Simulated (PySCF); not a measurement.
# C₄H₄BF₃: a tour of settings

Aim: see how C₄H₄BF₃ (`F/C=C1/C[C@@H]1B(F)F`) answers to the choice of functional, basis, grid and SCF options, and what happens with inputs that are wrong on purpose.

Programs: PySCF 2.14.0, with density-fitted response routines of our own. Each step states its level of theory. These are calculated values for one molecule in the gas phase, unless marked as measured. Atoms are numbered from 0 throughout.

**1. The starting structure**

12 atoms, charge 0, multiplicity 1; geometry from: GFN2-xTB.

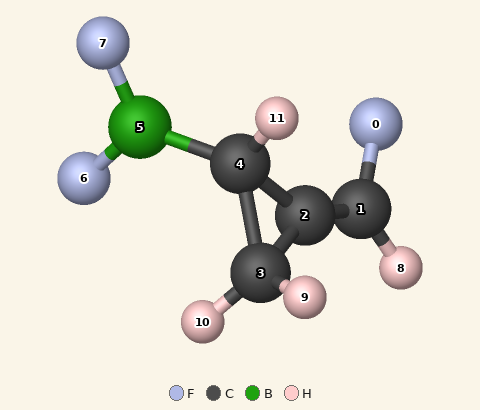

As it starts; fluorine light blue, carbon dark grey, boron green, hydrogen pink, atoms numbered; sticks join atoms by distance.

**2. Nuclear shieldings: PBE0/pcSseg-1**

The job: settings as JSON, then the geometry in Å.

```
{"job": {"kind": "nmr", "xc": "PBE0", "basis": "pcSseg-1"}, "charge": 0, "multiplicity": 1}
F      2.429590     1.267437    -0.085224
C      1.881601     0.135521    -0.572922
C      0.715332    -0.295517    -0.177100
C     -0.357219    -1.269044    -0.245004
C     -0.462357    -0.062993     0.698688
B     -1.438153     1.100747     0.373835
F     -1.812198     1.393178    -0.856664
F     -1.980171     1.861484     1.302708
H      2.521859    -0.345869    -1.297608
H     -0.206638    -2.240728     0.202124
H     -0.991136    -1.275837    -1.120130
H     -0.299312    -0.269066     1.751271
```

Level: GIAO PBE0/pcSseg-1 NMR shielding, non-relativistic, gas phase.

Command:

```bash
$ OMP_NUM_THREADS=1 python probes_run.py task.json out
```

One launch serves the whole session: the jobs run in the order shown.

The log of the run:

```text
coarse grid: 11168 points
cycle   1  E = -478.5821627341  dE =  1.249e+00  |g| = 7.139e-01  |ddm| = 3.201e+00
cycle   2  E = -478.5208169630  dE =  6.135e-02  |g| = 9.896e-01  |ddm| = 9.988e-01
cycle   3  E = -478.6650494811  dE = -1.442e-01  |g| = 5.134e-02  |ddm| = 5.753e-01
cycle   4  E = -478.6655142508  dE = -4.648e-04  |g| = 2.386e-02  |ddm| = 5.813e-02
cycle   5  E = -478.6656408490  dE = -1.266e-04  |g| = 6.064e-03  |ddm| = 2.197e-02
cycle   6  E = -478.6656461911  dE = -5.342e-06  |g| = 2.378e-03  |ddm| = 5.340e-03
final grid: 112344 points
cycle   7  E = -478.7267931319  dE = -5.989e-05  |g| = 7.458e-03  |ddm| = 2.784e-02
cycle   8  E = -478.7267874156  dE =  5.716e-06  |g| = 9.727e-03  |ddm| = 1.069e-02
cycle   9  E = -478.7268030627  dE = -1.565e-05  |g| = 1.087e-03  |ddm| = 6.340e-03
cycle  10  E = -478.7268032581  dE = -1.954e-07  |g| = 2.404e-04  |ddm| = 1.049e-03
cycle  11  E = -478.7268032663  dE = -8.250e-09  |g| = 1.203e-04  |ddm| = 2.338e-04
cycle  12  E = -478.7268032696  dE = -3.246e-09  |g| = 2.890e-05  |ddm| = 1.110e-04
cycle  13  E = -478.7268032698  dE = -1.897e-10  |g| = 6.574e-06  |ddm| = 2.872e-05
converged SCF energy = -478.7268032698

GIAO shielding tensors (ppm)
atom      isotropic    diamagn.    paramagn.     s11        s22        s33       span
  0 F      298.403     473.598    -175.195    204.633    292.341    398.234    193.601
  1 C       36.251     247.465    -211.214    -42.908     74.856     76.805    119.714
  2 C       78.553     262.821    -184.268     -2.684     53.439    184.904    187.589
  3 C      176.141     251.396     -75.255    151.538    169.109    207.776     56.237
  4 C      182.923     254.414     -71.492    144.911    171.026    232.832     87.921
  5 B       73.444     192.685    -119.241     45.170     82.039     93.124     47.954
  6 F      259.283     469.756    -210.473     87.861    304.454    385.533    297.672
  7 F      238.283     466.309    -228.026     54.868    295.843    364.138    309.271
  8 H       24.286      28.934      -4.648     20.557     24.930     27.371      6.813
  9 H       30.029      29.630       0.399     24.788     25.758     39.541     14.753
 10 H       30.053      30.264      -0.211     24.599     27.338     38.223     13.624
 11 H       30.641      30.903      -0.262     24.505     27.261     40.159     15.654
```

It took 16 s on 1 thread of Arm Neoverse V1, shared host; peak memory 0.72 GiB.

Shifts follow as δ = σ(reference) − σ, with reference shieldings (ppm) from runs at the same level and on the same kind of geometry: 1H TMS 31.72, 13C TMS 186.9, 19F CFCl3 170.9, 11B BF3·OEt2 100.1. The references are single molecules in the gas phase, so shifts against H2O, NH3, PH3, H3PO4 or CFCl3 are not on the usual liquid scales and can be off by tens of ppm. Atoms listed in one row are averaged.

| atoms | environment | σ (ppm) | δ (ppm) | δ scaled to CDCl3 |
| --- | --- | --- | --- | --- |
| C1 | alkene CH | 36.3 | 150.7 | 145.1 |
| C2 | fully substituted alkene carbon | 78.6 | 108.4 | 103.9 |
| C3 | three-membered-ring carbon | 176.1 | 10.8 | 8.6 |
| C4 | three-membered-ring carbon | 182.9 | 4.0 | 2.0 |
| H8 | hydrogen on an alkene CH | 24.29 | 7.43 | 7.11 |
| H9 | hydrogen on a three-membered-ring carbon | 30.03 | 1.69 | 1.70 |
| H10 | hydrogen on a three-membered-ring carbon | 30.05 | 1.66 | 1.67 |
| H11 | hydrogen on a three-membered-ring carbon | 30.64 | 1.08 | 1.12 |
| F6, F7 | fluorine bonded to B | 248.8 | -77.8 | – |
| F0 | vinylic fluorine | 298.4 | -127.5 | – |
| B5 | boron bonded to C, 2 F | 73.4 | 26.6 | – |

The scaled column applies a straight-line fit of computed shieldings to shifts measured in CDCl3, and one for carbons that bear F (root-mean-square error 0.16 ppm for H, 1.9 ppm for C).

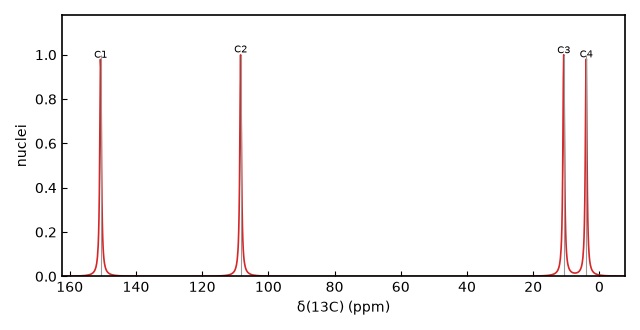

13C lines at the computed shifts, without couplings. Lines are broadened to a width of 0.59 ppm (Lorentzian).

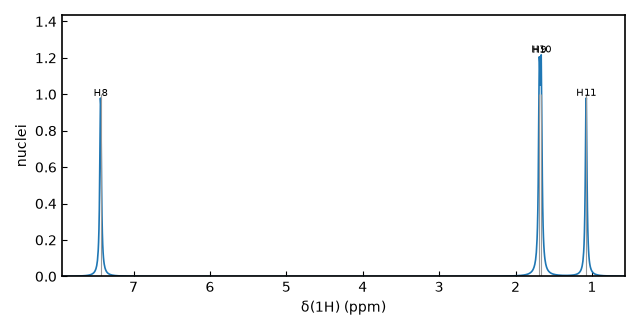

1H lines at the computed shifts, without couplings. Lines are broadened to a width of 0.03 ppm (Lorentzian).

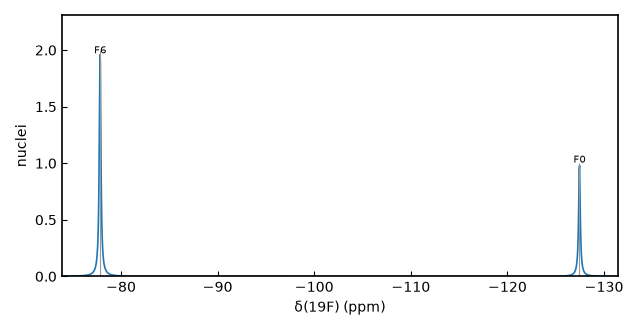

19F lines at the computed shifts, without couplings. Lines are broadened to a width of 0.20 ppm (Lorentzian).

The run also stored atomic charges by several schemes (e):

| atoms | Mulliken | IAO | Hirshfeld | ESP fit |
| --- | --- | --- | --- | --- |
| F0 | -0.28 | -0.27 | -0.10 | -0.14 |
| C1 | 0.27 | 0.13 | 0.04 | -0.06 |
| C2 | -0.23 | -0.05 | -0.03 | 0.05 |
| C3 | -0.12 | -0.26 | -0.07 | -0.42 |
| C4 | -0.43 | -0.33 | -0.12 | -0.30 |
| B5 | 0.80 | 0.74 | 0.32 | 0.77 |
| F6, F7 | -0.29 | -0.31 | -0.14 | -0.30 |

IAO charges:

| atom | value (e) |
| --- | --- |
| F0 | -0.27 |
| C1 | 0.13 |
| C2 | -0.05 |
| C3 | -0.26 |
| C4 | -0.33 |
| B5 | 0.74 |
| F6 | -0.32 |
| F7 | -0.31 |
| H8 | 0.16 |
| H9 | 0.17 |
| H10 | 0.17 |
| H11 | 0.18 |

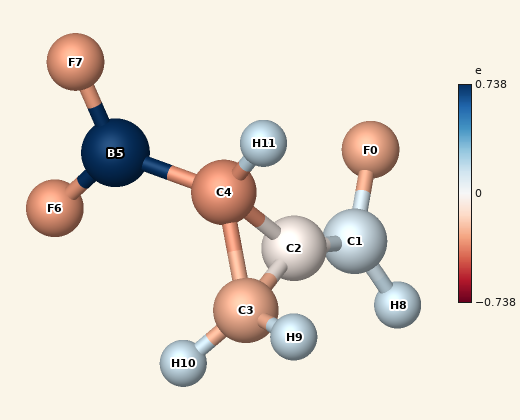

IAO charges, as colours on the atoms.

Mayer bond orders: F0–C1 0.94, C1–C2 1.90, C2–C3 0.96, C3–C4 0.94, C4–B5 0.94, B5–F6 1.12, B5–F7 1.12, C4–C2 0.87.

Ring of atoms C2, C3, C4: NICS(0) -37.6, NICS(1) -7.9, NICS(1)zz -21.6 ppm (means of both faces).

In rings of three or four atoms NICS is ruled by the nearby σ bonds, so it says little on aromaticity.

**3. Excited states and response: PBE0/def2-SVPD**

Same as in step 2 but for these lines:

```diff
@@ -1,2 +1,2 @@
-{"job": {"kind": "nmr", "xc": "PBE0", "basis": "pcSseg-1"}, "charge": 0, "multiplicity": 1}
+{"job": {"kind": "uv", "xc": "PBE0", "basis": "def2-SVPD", "nstates": 6, "ntriplets": 2}, "charge": 0, "multiplicity": 1}
 F      2.429590     1.267437    -0.085224
```

Method: TDDFT PBE0/def2-SVPD, vertical, gas phase, core orbitals frozen in the response.

The log of the run:

```text
coarse grid: 11168 points
cycle   1  E = -478.2974459531  dE =  1.191e+00  |g| = 6.559e-01  |ddm| = 5.765e+00
cycle   2  E = -478.2380180388  dE =  5.943e-02  |g| = 9.120e-01  |ddm| = 1.591e+00
cycle   3  E = -478.3734669130  dE = -1.354e-01  |g| = 5.120e-02  |ddm| = 7.957e-01
cycle   4  E = -478.3739357859  dE = -4.689e-04  |g| = 2.168e-02  |ddm| = 1.263e-01
cycle   5  E = -478.3740409573  dE = -1.052e-04  |g| = 6.015e-03  |ddm| = 3.813e-02
cycle   6  E = -478.3740466779  dE = -5.721e-06  |g| = 2.148e-03  |ddm| = 1.025e-02
final grid: 112344 points
cycle   7  E = -478.4367518437  dE = -4.789e-05  |g| = 6.837e-03  |ddm| = 1.124e-01
cycle   8  E = -478.4367447449  dE =  7.099e-06  |g| = 9.461e-03  |ddm| = 1.970e-02
cycle   9  E = -478.4367613343  dE = -1.659e-05  |g| = 1.132e-03  |ddm| = 1.002e-02
cycle  10  E = -478.4367615899  dE = -2.556e-07  |g| = 2.366e-04  |ddm| = 1.818e-03
cycle  11  E = -478.4367615989  dE = -8.966e-09  |g| = 1.334e-04  |ddm| = 4.718e-04
cycle  12  E = -478.4367616031  dE = -4.214e-09  |g| = 2.274e-05  |ddm| = 2.055e-04
cycle  13  E = -478.4367616032  dE = -1.180e-10  |g| = 5.136e-06  |ddm| = 5.580e-05
converged SCF energy = -478.4367616032

Static polarisability (au): isotropic 60.167, principal 47.724 58.800 73.978

Singlet excitations
state   eV       nm        f      main configurations
  1   6.2337    198.9   0.01750   H->L 0.66, H->L+1 0.30
  2   7.0763    175.2   0.05807   H->L+2 0.63, H->L+1 0.20, H->L+4 0.08
  3   7.2605    170.8   0.26891   H->L+1 0.44, H->L+2 0.27, H->L 0.23
  4   7.5176    164.9   0.00409   H->L+3 0.69, H-1->L 0.11
  5   7.5975    163.2   0.00470   H-1->L 0.58, H-1->L+1 0.23, H->L+3 0.14
  6   7.7838    159.3   0.02047   H->L+4 0.81, H->L+3 0.09

Triplet excitations (Tamm-Dancoff, eV): 4.4156 6.0205
```

Run time: 29 s. Hardware: 1 thread of Arm Neoverse V1, shared host; peak memory 0.82 GiB.

Frontier orbitals and where they lie:

| orbital | eV | atoms |
| --- | --- | --- |
| HOMO−3 | -10.69 | C4 27 %, C3 20 %, H11 12 % |
| HOMO−2 | -9.77 | C3 34 %, C4 28 %, C2 12 % |
| HOMO−1 | -9.49 | C2 30 %, C4 26 %, C3 14 % |
| HOMO | -7.73 | C2 35 %, C1 31 %, F0 16 % |
| LUMO | -0.32 | B5 22 %, C1 16 %, C2 14 % |
| LUMO+1 | 0.06 | C2 18 %, C1 15 %, B5 14 % |
| LUMO+2 | 0.49 | B5 51 %, F7 7 %, F6 6 % |

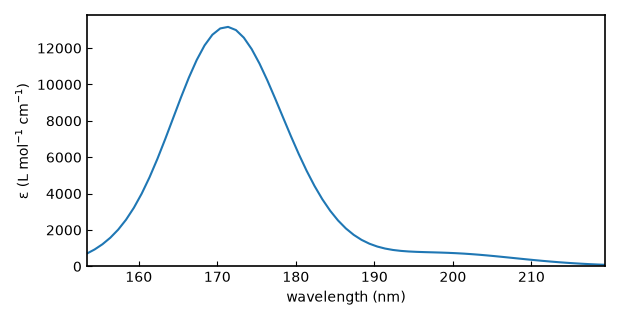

Absorption spectrum: each of the 6 states is a Gaussian band of 0.4 eV half-width at 1/e. Beyond the last state computed it falls off for lack of states.

Ground-state properties from the same run:

| property | computed |
| --- | --- |
| dipole moment (D) | 2.89 |
| polarisability (Å³) | 8.92 |
| HOMO–LUMO gap (eV) | 7.41 |
| −ε(HOMO) (eV) | 7.73 |

[end of part 1 of 2]
